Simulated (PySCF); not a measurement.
Spin–spin coupling calculation of BSiNH6O3

- system: BSiNH6O3, SMILES N[SiH2]OB(O)O
- method: revPBE/6-31G* indirect spin-spin coupling, non-relativistic, gas phase (PySCF 2.14.0)

The geometry comes from this level: GFN2-xTB. It belongs to a series of runs on one base structure; here: revPBE/6-31G*; grid level 1; conv 1e-11. Figures and captions count atoms from 1; the log counts them from 0 in places.

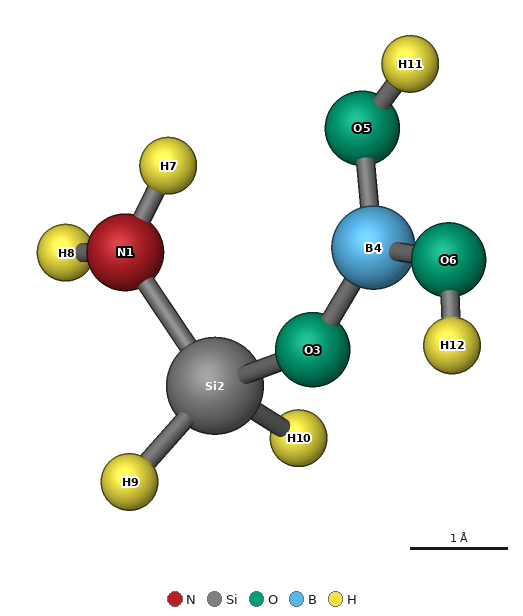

**Figure 1.** The structure (ball-and-stick view, seen at a tilt; atoms are numbered from 1 in the order of the input). Bond lengths as drawn: B–O 1.34 to 1.37 Å, H–N 1.01 Å, H–O 0.96 Å, H–Si 1.46 to 1.47 Å, N–Si 1.72 Å and O–Si 1.63 Å.

## Input file
```
{"job": {"kind": "j", "xc": "revPBE", "basis": "6-31G*", "grid": 1, "scf": {"conv": 1e-11}}, "charge": 0, "multiplicity": 1}
N     -1.909417     0.407472     0.648543
Si    -1.127221    -0.991016     0.031019
O      0.481244    -0.752913     0.029905
B      1.371450     0.244025    -0.026154
O      0.968847     1.540743    -0.153019
O      2.711681    -0.008951     0.039958
H     -1.467474     1.295425     0.465563
H     -2.911782     0.492198     0.640852
H     -1.302749    -2.084239     0.985242
H     -1.450683    -1.362766    -1.354154
H      1.704385     2.153273    -0.176729
H      2.932915    -0.933936     0.137107
```

The first line tells a small driver script what to run in PySCF; the rest is the geometry in Å.

Launched with:
```bash
OMP_NUM_THREADS=1 python <driver script> task.json out
```

## The program's output
```
final grid: 47088 points
cycle   1  E = -598.0815721507  dE =  9.196e-01  |g| = 1.253e+00  |ddm| = 3.282e+00
cycle   2  E = -597.4572187482  dE =  6.244e-01  |g| = 2.156e+00  |ddm| = 2.593e+00
cycle   3  E = -598.3762672475  dE = -9.190e-01  |g| = 1.264e-01  |ddm| = 1.850e+00
cycle   4  E = -598.3775523948  dE = -1.285e-03  |g| = 1.092e-01  |ddm| = 1.717e-01
cycle   5  E = -598.3797032967  dE = -2.151e-03  |g| = 1.648e-02  |ddm| = 8.043e-02
cycle   6  E = -598.3797727512  dE = -6.945e-05  |g| = 3.456e-03  |ddm| = 2.044e-02
cycle   7  E = -598.3797752377  dE = -2.486e-06  |g| = 1.422e-03  |ddm| = 3.996e-03
cycle   8  E = -598.3797756402  dE = -4.025e-07  |g| = 3.916e-04  |ddm| = 1.435e-03
cycle   9  E = -598.3797756750  dE = -3.475e-08  |g| = 6.305e-05  |ddm| = 4.152e-04
cycle  10  E = -598.3797756757  dE = -7.037e-10  |g| = 3.484e-05  |ddm| = 7.243e-05
cycle  11  E = -598.3797756758  dE = -1.801e-10  |g| = 1.802e-05  |ddm| = 3.586e-05
cycle  12  E = -598.3797756759  dE = -6.332e-11  |g| = 2.229e-06  |ddm| = 1.345e-05
cycle  13  E = -598.3797756759  dE =  3.752e-12  |g| = 9.076e-07  |ddm| = 2.979e-06
converged SCF energy = -598.3797756759

Indirect spin-spin couplings (Hz)
  i      j    bonds     total        FC       PSO       DSO        SD
  0 N    1 Si   1     16.999    18.875    -2.138     0.039     0.223
  0 N    2 O    2      0.133     0.304    -0.195    -0.006     0.030
  0 N    3 B    3      0.048     0.031     0.010    -0.002     0.008
  0 N    4 O    4      0.269     0.275    -0.005     0.010    -0.010
  0 N    6 H    1    -71.206   -68.051    -2.444    -0.384    -0.328
  0 N    7 H    1    -70.162   -66.613    -2.810    -0.354    -0.385
  0 N    8 H    2     -9.336    -9.507     0.067     0.106    -0.002
  0 N    9 H    2     -2.237    -2.416     0.029     0.160    -0.011
  1 Si   2 O    1     -2.832     1.169    -4.451     0.071     0.380
  1 Si   3 B    2     -5.075    -5.017    -0.062     0.063    -0.058
  1 Si   4 O    3     -0.001     0.063    -0.055    -0.005    -0.004
  1 Si   5 O    3      0.387     0.049     0.216    -0.036     0.158
  1 Si   6 H    2      0.577    -0.443     0.741     0.269     0.009
  1 Si   7 H    2     -5.860    -6.541     0.473     0.345    -0.138
  1 Si   8 H    1   -200.996  -201.209     1.234    -0.402    -0.619
  1 Si   9 H    1   -189.198  -189.366     1.154    -0.399    -0.586
  1 Si  10 H    4      0.238     0.020    -0.170     0.387     0.001
  2 O    3 B    1    -35.440   -37.710     2.610    -0.250    -0.090
  2 O    6 H    3     -0.323    -0.428     0.140    -0.036         -
  2 O    7 H    3     -1.409    -1.702    -0.033     0.327         -
  2 O    8 H    2     -7.780    -7.887     0.056     0.052         -
  2 O    9 H    2     -6.706    -6.848     0.071     0.072         -
  2 O   10 H    3     -1.841    -2.230     0.017     0.372         -
  2 O   11 H    3     -0.123    -0.485     0.468    -0.106         -
  3 B    4 O    1    -23.436   -26.380     3.243    -0.196    -0.102
  3 B    5 O    1    -20.256   -23.228     3.264    -0.189    -0.103
  3 B    7 H    4     -0.423    -0.182     0.233    -0.467    -0.006
  3 B    8 H    3      2.483     2.705     0.221    -0.461     0.018
  3 B    9 H    3      0.481     0.649     0.098    -0.272     0.006
  3 B   10 H    2     -0.906     0.173    -0.442    -0.605    -0.032
  3 B   11 H    2     -0.920     0.163    -0.376    -0.678    -0.029
  4 O    6 H    5      0.231     0.310     0.259    -0.337         -
  4 O    8 H    4     -0.247    -0.388    -0.040     0.181         -
  4 O   10 H    1    -73.238   -61.908   -10.807    -0.523         -
  4 O   11 H    3     -0.356    -0.808     0.018     0.434         -
  5 O   10 H    3      0.190    -0.113     0.374    -0.071         -
  5 O   11 H    1    -74.791   -63.405   -10.882    -0.505         -
  6 H    7 H    2     -9.006    -8.274     3.784    -4.516         -
  6 H    8 H    3      5.278     6.964     1.081    -2.767         -
  6 H    9 H    3     -2.644    -1.535     0.482    -1.591         -
  6 H   10 H    6     -0.223    -0.050     0.729    -0.902         -
  6 H   11 H    6     -0.449    -0.006     0.650    -1.093         -
  7 H    8 H    3     -1.642    -0.835     0.418    -1.225         -
  7 H    9 H    3     -1.822    -1.066     0.292    -1.049         -
  7 H   10 H    6     -0.610     0.024     1.051    -1.684         -
  7 H   11 H    6     -0.619    -0.026     0.735    -1.327         -
  8 H    9 H    2     26.221    28.215     0.163    -2.157         -
  8 H   10 H    5     -0.708     0.159     0.904    -1.772         -
  8 H   11 H    5     -0.169     0.000     0.094    -0.264         -
  9 H   10 H    5     -0.722    -0.050     0.854    -1.525         -
  9 H   11 H    5     -0.394    -0.034     0.312    -0.672         -
 10 H   11 H    4     -1.242    -0.005     1.828    -3.066         -
```

## Key numbers

```json
{"quantity": "outcome", "value": "converged"}
{"quantity": "total energy", "value": "−598.379776 hartree"}
{"quantity": "HOMO", "value": "−5.42 eV"}
{"quantity": "LUMO", "value": "0.41 eV"}
{"quantity": "dipole moment", "value": "0.70 D"}
{"quantity": "hardware", "value": "1 CPU thread, shared host"}
{"quantity": "wall time", "value": "34 s"}
{"quantity": "peak memory", "value": "0.37 GiB"}
```

Settings chosen away from the usual ones: revPBE/6-31G*; grid level 1; conv 1e-11.
